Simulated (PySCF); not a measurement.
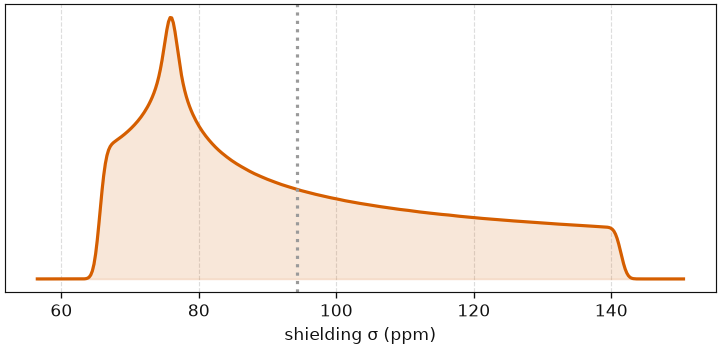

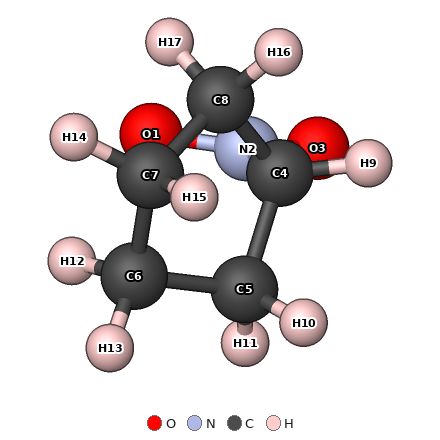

Static powder pattern (¹³C) from GIAO shielding tensors of C₅H₉NO₂, SMILES O=[N+]([O-])C1CCCC1, PBE0/pcSseg-1 (IEF-PCM chloroform) with PySCF 2.14.0, at a PBE0-D3(BJ)/def2-SVP geometry (no frequency check); absolute shielding, one fixed geometry of the isolated molecule without any motion, no dipolar terms. The dotted line is the isotropic value; skew is 3(σiso − σ22)/span.

**The pattern belongs to C4. Give the principal values, span and skew.**

C4: σ11, σ22, σ33 = 66, 76, 141 ppm, isotropic 94, span 76 ppm, skew 0.73.

Note: one conformer of a flexible molecule.

The PBE0/pcSseg-1 NMR shielding run behind this (17 atoms in its input) needed 24 s (wall time) on one thread of AMD EPYC 7B13, with a peak memory of 1.2 GiB. The host was shared with other jobs, which can slow a run.
